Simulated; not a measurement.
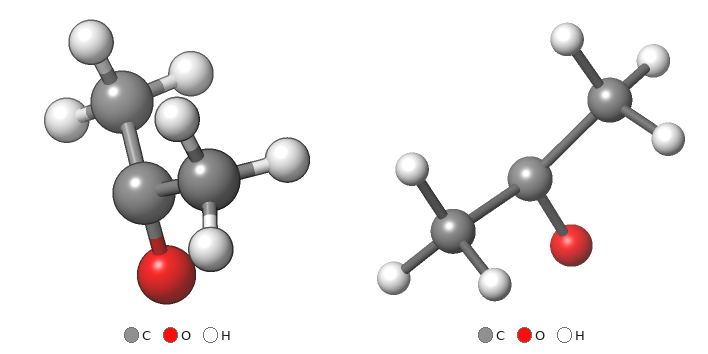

Two views of one molecule.

The species is neutral and a spin triplet. The computed structure is the end point of a PBE0-D4/def2-TZVP optimisation.

Which formula does it have?

C3H6O, 10 atoms: 3 carbon, 6 hydrogen and 1 oxygen.

How many bonds of each kind are drawn?

6 C–H, 2 C–C, 1 C–O.

How many sets of symmetry-equivalent atoms are there?

6: 2 C, 1 C, 1 O, 2 H, 2 H, 2 H.

The parts below concern this one geometry. Atoms keep their numbers from picture to picture.

## Shape

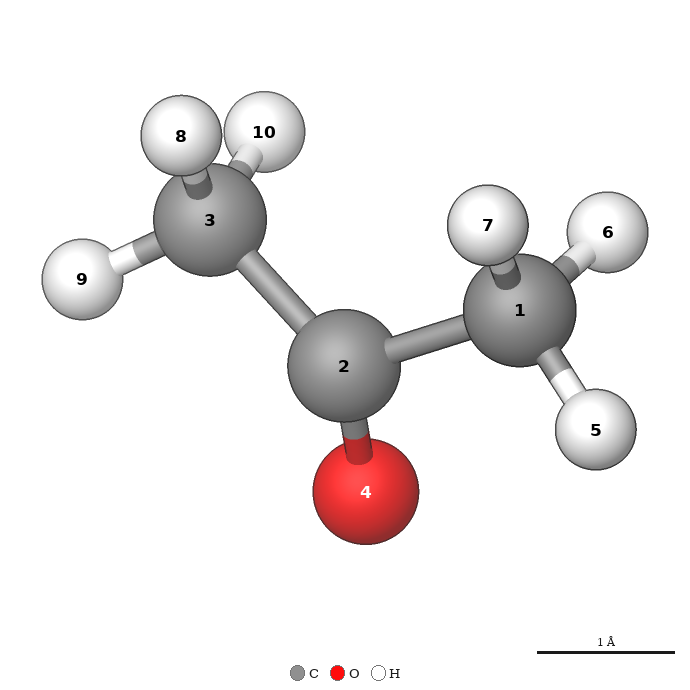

How are the neighbours of atom 1 arranged?

C1 has 4 neighbours (C2 at 1.50, H5 at 1.09, H6 at 1.10, H7 at 1.09 Å); the arrangement is tetrahedral.

## Levels of theory compared

Program: an electronic-structure code.

Compare HOMO energy (eV), dipole (D) at these levels: B3LYP-D4/def2-TZVPP; PBE-D4/def2-TZVPP; r2SCAN-D4/def2-TZVPP; ωB97M-V/def2-TZVPP.

```csv
level,HOMO energy (eV),dipole (D)
B3LYP-D4/def2-TZVPP,−4.59,1.79
PBE-D4/def2-TZVPP,−3.39,1.84
r2SCAN-D4/def2-TZVPP,−3.80,1.81
ωB97M-V/def2-TZVPP,−6.92,1.72
```

## Charges

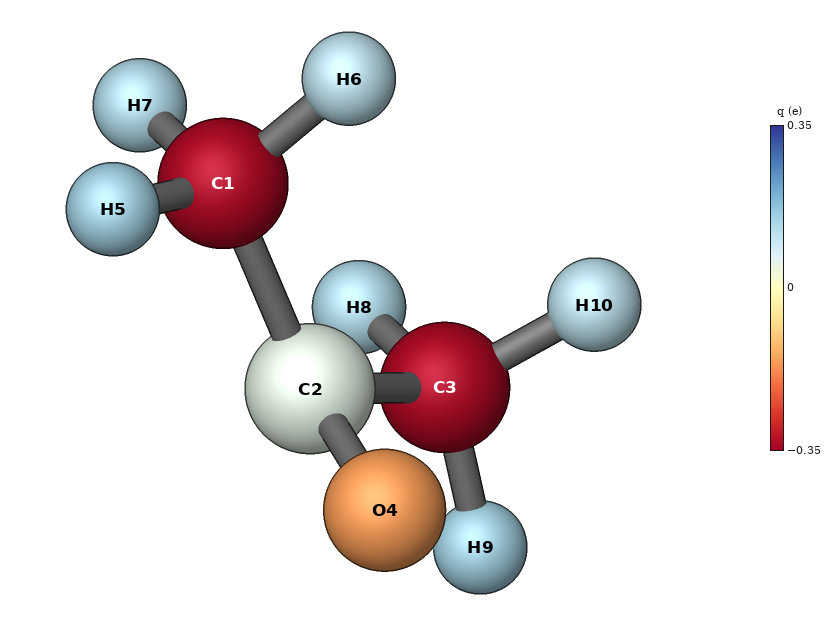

Atoms are coloured by their Mulliken charges. Level of theory: UKS PBE0-D4/def2-TZVP.

List the Mulliken charges.

| atom | value (e) |
| --- | --- |
| C1 | −0.33 |
| C2 | 0.05 |
| C3 | −0.33 |
| O4 | −0.15 |
| H5 | 0.14 |
| H6 | 0.11 |
| H7 | 0.13 |
| H8 | 0.13 |
| H9 | 0.14 |
| H10 | 0.11 |

## Thermal motion

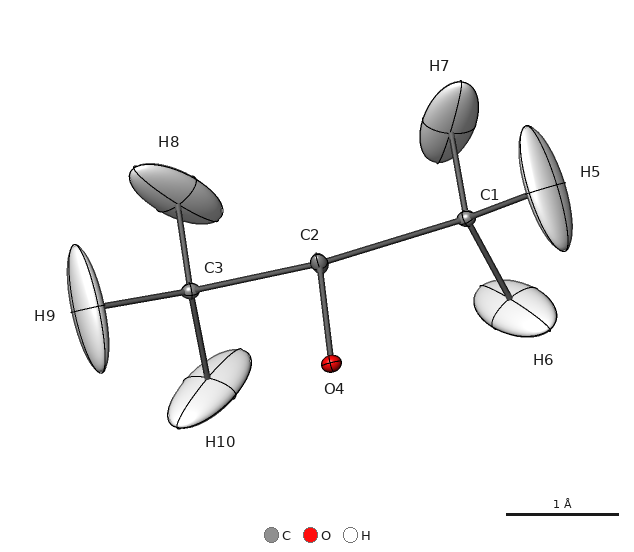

Displacement ellipsoids at the 50 % level, from the internal vibrations of the free molecule (harmonic, no overall translation or rotation; no half-axis is drawn under 0.075 Å). Vibrations computed with UKS PBE0-D4/def2-TZVP. Temperature: 600 K.

Which atom has the largest mean-square displacement?

H6, H10, with U_eq = 0.0639 Å².

Does H6 move more along its bond or across it?

Across it: the root-mean-square amplitude is 0.079 Å along the bond and up to 0.394 Å across, since bending and torsion are softer than stretching.

Give the displacement parameters, one line for each set of equivalent atoms.

```csv
atom,U_eq (Å²),rms amplitudes (Å)
"C1, C3",0.0022,"0.035, 0.049, 0.055"
C2,0.0033,"0.045, 0.047, 0.075"
O4,0.0025,"0.037, 0.051, 0.059"
"H5, H9",0.0590,"0.086, 0.161, 0.379"
"H6, H10",0.0639,"0.079, 0.174, 0.394"
"H7, H8",0.0580,"0.084, 0.156, 0.378"
```

Mulliken values depend strongly on the basis set and can even reverse the polarity of a bond. The spin state was imposed, and no run here compares it with a lower spin, which may lie lower.

Wall times with 10 atoms in the input: PBE-D4/def2-TZVPP single point, 4.3 s; B3LYP-D4/def2-TZVPP single point, 6.5 s; r2SCAN-D4/def2-TZVPP single point, 6.5 s; wB97M-V/def2-TZVPP single point, 20 s; PBE0-D4/def2-TZVP relaxation, 31 s; PBE0-D4/def2-TZVP vibrational analysis, 2.3 min. They ran on 4 threads of Intel Xeon Platinum 8259CL. Launch command: `dft run in.yaml --threads 4 --pin off --events-out ev --progress --plain --max-ram 10444MiB`. The times give a sense of scale, and aren't a controlled comparison. The hosts were shared, and the program was a development build.
